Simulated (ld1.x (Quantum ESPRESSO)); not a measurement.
Sn: pseudopotential generation

Tin (Sn, Z = 50), core [Kr] 4d10, reference valence 5s2 5p2, valence charge 4. Level asked for: PAW potential, PBEsol, fully relativistic, made with ld1.x (Quantum ESPRESSO) 7.5.

Input file:
```
 &input
   title='Sn', zed=50., rel=2, dft='PBESOL', iswitch=3,
   config='[Kr] 4d10 5s2 5p2 5d-2', rel_dist='average',
   nld=5, rlderiv=2.30, eminld=-3.0, emaxld=5.0, deld=0.02
 /
 &inputp
   pseudotype=3, lpaw=.true., tm=.true., lloc=-1, rcloc=1.90,
   nlcc=.false.,
   which_augfun='BESSEL', rmatch_augfun=0.90,
   file_pseudopw='Sn.UPF', file_wfcaegen='ae.wfc', file_wfcncgen='nc.wfc', file_beta='beta', file_chi='chi', file_wfcusgen='us.wfc'
 /
6
5S  1  0   2.00   0.00  1.95  2.10  0.0
5S  1  0   0.00  -0.10  1.95  2.10  0.0
5P  2  1   2.00   0.00  1.75  1.95  0.0
5P  2  1   0.00   1.60  1.75  1.95  0.0
5D  3  2  -2.00   0.20  1.20  1.45  0.0
5D  3  2  -2.00   2.70  1.20  1.45  0.0
 &test
   configts(1)='5s2 5p2'
 /
```

Launched with:
```bash
ld1.x < Sn.in > Sn.out
```

The program's output:
```
     Program LD1 v.7.5
     --------------------------- All-electron run ----------------------------

     Sn
     dirac relativistic calculation

     atomic number is 50.00
     dft =PBESOL   lsd =0 sic =0 latt =0  beta=0.20 tr2=1.0E-14
     Exchange-correlation= PBESOL
                           (   1   4  10   8   0   0   0)
     mesh =1243 r(mesh) = 100.78374 a.u. xmin = -7.00 dx = 0.01250
     1 Ry =  13.60569312 eV, c = 137.03599908

     n l j   nl                  e(Ry)          e(Ha)          e(eV)
     Spin orbit split results
     1 0 0.5 1S 1( 2.00)     -2129.9837     -1064.9918    -28979.9040
     2 0 0.5 2S 1( 2.00)      -321.4734      -160.7367     -4373.8682
     2 1 0.5 2P 1( 2.00)      -300.3226      -150.1613     -4086.0969
     2 1 1.5 2P 1( 4.00)      -283.3847      -141.6924     -3855.6453
     3 0 0.5 3S 1( 2.00)       -62.0201       -31.0100      -843.8263
     3 1 0.5 3P 1( 2.00)       -53.4283       -26.7141      -726.9287
     3 1 1.5 3P 1( 4.00)       -50.3356       -25.1678      -684.8501
     4 0 0.5 4S 1( 2.00)        -9.8222        -4.9111      -133.6384
     4 1 0.5 4P 1( 2.00)        -6.9646        -3.4823       -94.7580
     4 1 1.5 4P 1( 4.00)        -6.4062        -3.2031       -87.1614
     3 2 1.5 3D 1( 4.00)       -35.1386       -17.5693      -478.0847
     3 2 2.5 3D 1( 6.00)       -34.4999       -17.2500      -469.3955
     4 2 1.5 4D 1( 4.00)        -1.9402        -0.9701       -26.3984
     4 2 2.5 4D 1( 6.00)        -1.8636        -0.9318       -25.3550
     5 0 0.5 5S 1( 2.00)        -0.7781        -0.3891       -10.5869
     5 1 0.5 5P 1( 0.67)        -0.2955        -0.1478        -4.0210
     5 1 1.5 5P 1( 1.33)        -0.2622        -0.1311        -3.5681
     Averaged results
     1 0     1S 1( 2.00)     -2129.9837     -1064.9918    -28979.9040
     2 0     2S 1( 2.00)      -321.4734      -160.7367     -4373.8682
     2 1     2P 1( 6.00)      -289.0307      -144.5153     -3932.4625
     3 0     3S 1( 2.00)       -62.0201       -31.0100      -843.8263
     3 1     3P 1( 6.00)       -51.3665       -25.6832      -698.8763
     4 0     4S 1( 2.00)        -9.8222        -4.9111      -133.6384
     4 1     4P 1( 6.00)        -6.5924        -3.2962       -89.6936
     3 2     3D 1(10.00)       -34.7554       -17.3777      -472.8711
     4 2     4D 1(10.00)        -1.8942        -0.9471       -25.7723
     5 0     5S 1( 2.00)        -0.7781        -0.3891       -10.5869
     5 1     5P 1( 2.00)        -0.2733        -0.1367        -3.7191

     final scf error:  8.2E-15 reached in  30 iterations

     Etot =  -12352.504411 Ry,   -6176.252205 Ha, -168064.384312 eV

     Ekin =   13006.216303 Ry,    6503.108151 Ha,  176958.587703 eV
     Encl =  -29991.455473 Ry,  -14995.727736 Ha, -408054.539477 eV
     Eh   =    4957.606000 Ry,    2478.803000 Ha,   67451.665860 eV
     Exc  =    -324.871240 Ry,    -162.435620 Ha,   -4420.098398 eV

     normalization and overlap integrals

     s(1S/1S) =  1.000000  <r> =   0.0291  <r2> =    0.0011  r(max) =   0.0188
     s(2S/2S) =  1.000000  <r> =   0.1252  <r2> =    0.0185  r(max) =   0.1068
     s(2P/2P) =  1.000000  <r> =   0.1058  <r2> =    0.0138  r(max) =   0.0821
     s(2P/2P) =  1.000000  <r> =   0.1112  <r2> =    0.0151  r(max) =   0.0863
     s(3S/3S) =  1.000000  <r> =   0.3393  <r2> =    0.1318  r(max) =   0.3090
     s(3P/3P) =  1.000000  <r> =   0.3300  <r2> =    0.1266  r(max) =   0.2939
     s(3P/3P) =  1.000000  <r> =   0.3413  <r2> =    0.1352  r(max) =   0.3051
     s(4S/4S) =  1.000000  <r> =   0.8186  <r2> =    0.7587  r(max) =   0.7412
     s(4P/4P) =  1.000000  <r> =   0.8657  <r2> =    0.8569  r(max) =   0.7695
     s(4P/4P) =  1.000000  <r> =   0.8956  <r2> =    0.9174  r(max) =   0.7989
     s(3D/3D) =  1.000000  <r> =   0.3126  <r2> =    0.1161  r(max) =   0.2498
     s(3D/3D) =  1.000000  <r> =   0.3162  <r2> =    0.1186  r(max) =   0.2530
     s(4D/4D) =  1.000000  <r> =   1.0915  <r2> =    1.4185  r(max) =   0.8829
     s(4D/4D) =  1.000000  <r> =   1.1064  <r2> =    1.4586  r(max) =   0.8940
     s(5S/5S) =  1.000000  <r> =   2.3935  <r2> =    6.5497  r(max) =   2.0147
     s(5P/5P) =  1.000000  <r> =   3.1247  <r2> =   11.4353  r(max) =   2.4917
     s(5P/5P) =  1.000000  <r> =   3.2798  <r2> =   12.6143  r(max) =   2.5869

     ------------------------ End of All-electron run ------------------------

     --------------------- Generating PAW atomic setup --------------------

      Generating local potential from pseudized AE potential:
      Matching radius rcloc =   1.9000

      Local pseudo, rcloc= 1.893 Estimated cut-off energy=     6.95 Ry

      Computing core charge for PAW:

       r > 1.76 : true rho core
       r < 1.76 : rho core = a sin(br)/r    a=   3.64  b=   1.54

      Integrated core pseudo-charge :   5.41

     Fully relativistic calculation: |psi|^2

     Wfc 5S LC norm =  0.99992820 SC norm =  0.00006814 missing  0.00000366
     Speed at rcutus      0.707 a.u.,  v/c =  0.005159,  (v/c)^2 =  0.00002662

     Wfc 5P LC norm =  0.99995917 SC norm =  0.00004055 missing  0.00000028
     Speed at rcutus      0.733 a.u.,  v/c =  0.005346,  (v/c)^2 =  0.00002858

     Wfc 5P LC norm =  0.99996312 SC norm =  0.00003108 missing  0.00000581
     Speed at rcutus      0.689 a.u.,  v/c =  0.005030,  (v/c)^2 =  0.00002530
      Wfc-us  5S rcutus= 2.092  Estimated cut-off energy=    10.31 Ry
      Wfc-us  5S rcutus= 2.092  Estimated cut-off energy=    11.38 Ry
      Wfc-us  5P rcutus= 1.941  Estimated cut-off energy=    18.83 Ry
      Wfc-us  5P rcutus= 1.941  Estimated cut-off energy=    18.61 Ry
      Wfc-us  5P rcutus= 1.941  Estimated cut-off energy=    21.34 Ry
      Wfc-us  5P rcutus= 1.941  Estimated cut-off energy=    20.92 Ry
      Wfc-us  5D rcutus= 1.438  Estimated cut-off energy=    78.55 Ry
      Wfc-us  5D rcutus= 1.438  Estimated cut-off energy=    76.36 Ry
      Wfc-us  5D rcutus= 1.438  Estimated cut-off energy=    99.02 Ry
      Wfc-us  5D rcutus= 1.438  Estimated cut-off energy=    98.34 Ry

     Required augmentation: BESSEL   radius:    0.900000
     Suggested rho cutoff for augmentation: 121.15 Ry

 %%%%%%%%%%%%%%%%%%%%%%%%%%%%%%%%%%%%%%%%%%%%%%%%%%%%%%%%%%%%%%%%%%%%%%%%%%%%%%
     Error in routine new_paw_hamiltonian (1):
     negative rho
 %%%%%%%%%%%%%%%%%%%%%%%%%%%%%%%%%%%%%%%%%%%%%%%%%%%%%%%%%%%%%%%%%%%%%%%%%%%%%%

     stopping ...
```

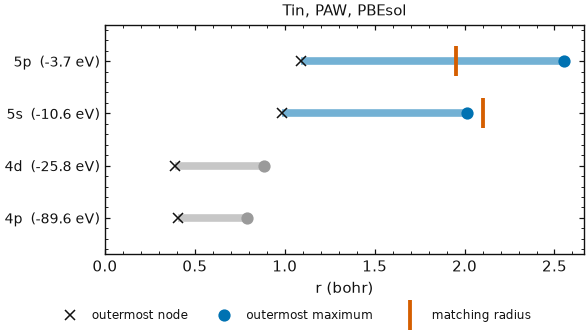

Outer shells of the all-electron reference atom: each bar runs from the outermost node (or the nucleus) to the outermost maximum of u(r); the tick is the radius chosen for the pseudo-wave. Shells without a tick have no pseudo-wave of their own. Levels, nodes and maxima are from ld1.x, scalar-relativistic.

- Radii against the shells: 5s: 2.10 bohr, outside the maximum; 5p: 1.95 bohr, between node and maximum.

What the run reported:

- outcome: ended with an error
- hardware: 1 CPU thread, shared host

Diagnosis:

The generator stopped with the message “new_paw_hamiltonian: negative rho”. In words: the spherical valence density built from the smooth waves and the augmentation charge turned negative at some radius.

Run time: the run behind this lasted 0.16 s of wall time on one thread (processor not recorded).
